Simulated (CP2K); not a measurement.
# C2H3FOSi (SMILES F[SiH]1C=CO1), run twice

Aim: energy and gradient of C2H3FOSi at GFN0-xTB.

The calculation is run with CP2K 2026.2.

4 further runs of the same task are left out: 4 set aside as unsound or not needed.

### Step 1. Starting point

C2H3FOSi has 8 atoms, charge 0, and is taken as a singlet. As SMILES, `F[SiH]1C=CO1`. The coordinates come from a PBE0-D4/def2-TZVP relaxation.

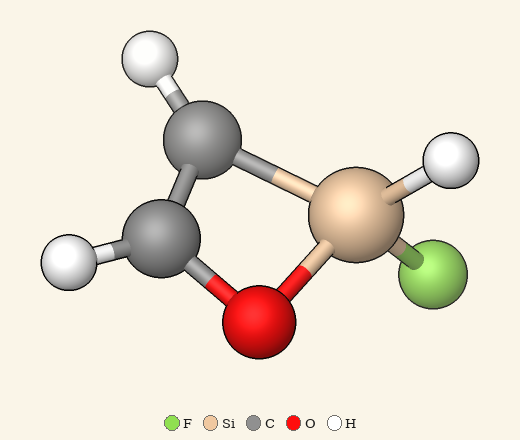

Viewed from a chosen angle; fluorine green, silicon light orange, carbon grey, oxygen red, hydrogen white.

### Step 2. Try one

molecule.pdb

```
HETATM    1 F    MOL A   1      -1.631   1.279   1.086  1.00  0.00           F
HETATM    2 Si   MOL A   1      -0.442   0.896   0.111  1.00  0.00          SI
HETATM    3 C    MOL A   1       0.772  -0.379   0.566  1.00  0.00           C
HETATM    4 C    MOL A   1       0.210  -1.036  -0.463  1.00  0.00           C
HETATM    5 O    MOL A   1      -0.866  -0.335  -0.980  1.00  0.00           O
HETATM    6 H    MOL A   1      -0.037   2.142  -0.567  1.00  0.00           H
HETATM    7 H    MOL A   1       1.632  -0.654   1.151  1.00  0.00           H
HETATM    8 H    MOL A   1       0.454  -1.971  -0.959  1.00  0.00           H
END
```

gas.inp

```
&GLOBAL
  PROJECT_NAME gas
  RUN_TYPE ENERGY_FORCE
  PRINT_LEVEL MEDIUM
&END GLOBAL

&FORCE_EVAL
  METHOD QUICKSTEP
  &DFT
    CHARGE 0
    MULTIPLICITY 1
    # Quickstep
    &QS
      METHOD XTB
      EPS_DEFAULT 1.0E-10
      &XTB
        GFN_TYPE 0
        CHECK_ATOMIC_CHARGES F
      &END XTB
    &END QS
    &POISSON
      PERIODIC NONE
      POISSON_SOLVER ANALYTIC
    &END POISSON
    # self-consistent field
    &SCF
      SCF_GUESS ATOMIC
      EPS_SCF 1.0E-07
      MAX_SCF 150
      ADDED_MOS 2
      &DIAGONALIZATION
        ALGORITHM STANDARD
      &END DIAGONALIZATION
      &MIXING
        METHOD DIRECT_P_MIXING
        ALPHA 0.4
      &END MIXING
      &SMEAR ON
        METHOD FERMI_DIRAC
        ELECTRONIC_TEMPERATURE [K] 300
      &END SMEAR
    &END SCF
    # extra output
    &PRINT
      &MOMENTS
        PERIODIC F
        REFERENCE COM
        MAX_MOMENT 1
      &END MOMENTS
      &MO ON
        ENERGIES T
        OCCUPATION_NUMBERS T
        NDIGITS 6
        &EACH
          QS_SCF 0
        &END EACH
        ADD_LAST NUMERIC
      &END MO
      &HIRSHFELD OFF
      &END HIRSHFELD
    &END PRINT
  &END DFT
  # structure
  &SUBSYS
    &CELL
      ABC [Ang] 11.3 12.1 10.1
      PERIODIC NONE
    &END CELL
    &TOPOLOGY
      COORD_FILE_NAME molecule.pdb
      COORD_FILE_FORMAT PDB
      CONN_FILE_FORMAT OFF
      &CENTER_COORDINATES
      &END CENTER_COORDINATES
    &END TOPOLOGY
  &END SUBSYS
  &PRINT
    &FORCES ON
    &END FORCES
  &END PRINT
&END FORCE_EVAL
```

Run with:

```console
$ OMP_NUM_THREADS=1 cp2k.psmp -i gas.inp > gas.out 2>&1
```

The program printed:

```text
*******************************************************************************
 *   ___                                                                       *
 *  /   \                                                                      *
 * [ABORT]                                                                     *
 *  \___/                            Unknown unit: Ang                         *
 *    |                                                                        *
 *  O/|                                                                        *
 * /| |                                                                        *
 * / \                                                   common/cp_units.F:384 *
 *******************************************************************************

 ===== Routine Calling Stack =====

            6 val_create_parsing
            5 section_vals_parse
            4 section_vals_parse
            3 section_vals_parse
            2 section_vals_parse
            1 read_input

Program received signal SIGABRT: Process abort signal.

Backtrace for this error:
#0  0x58863941f957 in ???
#1  0x588659cd4cac in __pthread_kill_implementation
#2  0x588659c7bfb7 in raise
#3  0x588659c65d37 in abort
#4  0x588639af2d83 in ???
#5  0x588639af4297 in ???
#6  0x588639af4497 in ???
#7  0x588639b29b03 in ???
#8  0x588639c609a7 in ???
#9  0x588639c61aab in ???
#10  0x588639c6367b in ???
#11  0x588639c638f7 in ???
#12  0x588639c638f7 in ???
#13  0x588639c638f7 in ???
#14  0x588639539807 in ???
#15  0x588639da4e8b in ???
#16  0x588639da9d0b in ???
#17  0x5886394c0db3 in ???
#18  0x5886394bef13 in ???
#19  0x588659c66573 in __libc_start_call_main
#20  0x588659c66657 in __libc_start_main_impl
#21  0x5886394bf06f in ???
#22  0xffffffffffffffff in ???
```

It took 0.16 s on 1 thread of Arm Neoverse V2, shared host.

### Step 3. What went wrong

The program refused the input.

The telling line is `\___/                            Unknown unit: Ang`. The fault: the input holds a word that the program doesn't know.

### Step 4. The mended input

molecule.pdb is that of step 2.

qs.inp

```
&GLOBAL
  PROJECT qs
  RUN_TYPE ENERGY_FORCE
  PRINT_LEVEL MEDIUM
&END
&FORCE_EVAL
  METHOD QUICKSTEP
  &DFT
    &QS
      METHOD XTB
      EPS_DEFAULT 1.0E-10
      &XTB
        GFN_TYPE 0
        CHECK_ATOMIC_CHARGES F
      &END
    &END
    &POISSON
      PERIODIC NONE
      POISSON_SOLVER ANALYTIC
    &END
    &SCF
      SCF_GUESS ATOMIC
      EPS_SCF 1.0E-07
      MAX_SCF 150
      ADDED_MOS 2
      &DIAGONALIZATION
        ALGORITHM STANDARD
      &END
      &MIXING
        METHOD DIRECT_P_MIXING
        ALPHA 0.4
      &END
      &SMEAR ON
        METHOD FERMI_DIRAC
        ELECTRONIC_TEMPERATURE [K] 300
      &END
    &END
    &PRINT
      &MOMENTS
        PERIODIC F
        REFERENCE COM
        MAX_MOMENT 1
      &END
      &MO ON
        ENERGIES T
        OCCUPATION_NUMBERS T
        NDIGITS 6
        &EACH
          QS_SCF 0
        &END
        ADD_LAST NUMERIC
      &END
      &HIRSHFELD OFF
      &END
    &END
  &END
  &SUBSYS
    &CELL
      ABC 11.3 12.1 10.1
      PERIODIC NONE
    &END
    &TOPOLOGY
      COORD_FILE_NAME molecule.pdb
      COORD_FILE_FORMAT PDB
      CONN_FILE_FORMAT OFF
      &CENTER_COORDINATES
      &END
    &END
  &END
  &PRINT
    &FORCES ON
    &END
  &END
&END
```

Run with:

```console
$ OMP_NUM_THREADS=1 cp2k.psmp qs.inp > qs.out
```

The program printed:

```text
CP2K| version string:                                       CP2K version 2026.2
[...]
 GLOBAL| Method name                                                        CP2K
[...]
 GLOBAL| Run type                                                   ENERGY_FORCE
[...]
                             - Atoms:                                          8
[...]
                             - Spherical basis functions:                     31
[...]
 Number of electrons:                                                         28
[...]
  Fermi energy:                                                -0.29151593144213
[...]
 TB_DIPOLE| Moment [Debye]          0.16351718       1.10229864      -0.36469283
 TB_DIPOLE| Derivative [a.u.]       0.00000000       0.00000000       0.00000000
[...]
 ENERGY| Total FORCE_EVAL ( QS ) energy [hartree]            -14.786321253157778
 FORCES| Atomic forces [hartree/bohr]
 FORCES|   Atom     x               y               z               |f|
 FORCES|      1 -1.81861399E-02  5.52342621E-03  1.63192244E-02   2.50511677E-02
 FORCES|      2  4.26398316E-03  2.54886670E-02 -2.38948303E-02   3.51968267E-02
 FORCES|      3  4.37386370E-03 -7.92756545E-03 -2.71962337E-03   9.45374681E-03
 FORCES|      4 -6.56659667E-03 -5.89088747E-03 -1.04724183E-02   1.36928555E-02
 FORCES|      5  1.60505889E-02 -3.61815452E-03  1.05763402E-02   1.95594330E-02
 FORCES|      6 -1.55228979E-03 -1.24398702E-02  7.29815390E-03   1.45059651E-02
 FORCES|      7  9.73366641E-04 -2.94341287E-04  3.07901167E-04   1.06248884E-03
 FORCES|      8  6.43223954E-04 -8.41274312E-04  2.58525227E-03   2.79374458E-03
 FORCES| Sum    -2.38416058E-16  1.88976439E-16  4.81385765E-17
 FORCES| Total atomic force                                       3.08012392E-16
[...]
```

Run time: 0.22 s. Hardware: 1 thread of Arm Neoverse V2, shared host.

### Step 5. Summary of results

Level: GFN0-xTB.

| quantity | value |
| --- | --- |
| total energy | -14.78632 Eh |
| dipole moment (from atomic charges alone) | 1.17 D |
| HOMO energy | -11.08 eV |
| LUMO energy | -7.04 eV |
| HOMO–LUMO gap | 4.05 eV |
| dispersion energy | -5.22 kJ/mol |
| largest force on an atom | 1.810 eV/Å |

In words: The dipole comes from point charges on the atoms alone, without atomic dipoles, so it is partial. The largest force is 1.81 eV/Å: the shape isn't a stationary point for this species at this level.
